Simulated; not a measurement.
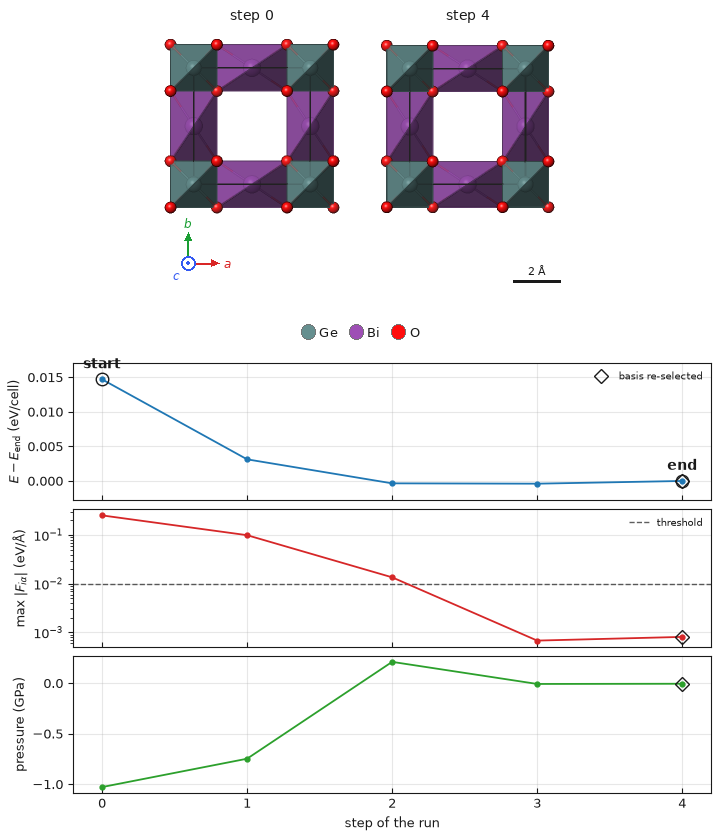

First and last geometry of a relaxation of solid GeBi$_{2}$O$_{4}$ (built on the CdIn2Se4-111 type type), with the history of the run. The picture is a polyhedral view of the cell of the calculation, seen along the c axis.

Computed with DFT, r2SCAN+rVV10, plane waves, PAW. (plane-wave cutoff 500 eV; k-point mesh 6 × 6 × 4; occupations fermi dirac; smearing width 0.03 eV; no spin polarisation; cell and atoms relaxed; force threshold 0.01 eV/Å; at most 120 steps)

Read the history and describe the run.

It converged. The largest moves relative to the cell, 0.012 Å, are those of O atoms. Bi and Ge stay in place. The drawn cell changes as follows: a = b 4.966 → 4.935 Å (−0.6 %), c 5.341 → 5.368 Å (+0.5 %); the volume changes by −0.8 %. Near-neighbour distances that change, for instance: Ge–O 1.773 → 1.757 Å. The space group stays P-42m (No. 111). After 3 accepted moves (4 points after the start) the energy has fallen by 14.7 meV per cell of the calculation. Largest force component: 0.25 eV/Å at the start, 0.00081 eV/Å at the end. Pressure: −1.03 GPa at the start and −0.01 GPa at the end. The SCF was repeated once at an unchanged geometry on a basis and grid sized afresh for the cell, which shifted the energy by 0.4 meV per cell of the calculation at most. The run took 54 s on 4 threads of Arm Neoverse V1, on a shared host, peak memory 0.88 GiB.

```csv
step,"E − E(0), meV/atom","largest force component, eV/Å","pressure, GPa","volume, Å³/atom",note
0,0.00,0.2547,-1.03,18.822,
1,-1.65,0.0998,-0.75,18.818,
2,-2.15,0.0136,0.21,18.632,
3,-2.16,0.0007,-0.01,18.675,
4,-2.10,0.0008,-0.01,18.675,"same geometry, new basis"
```
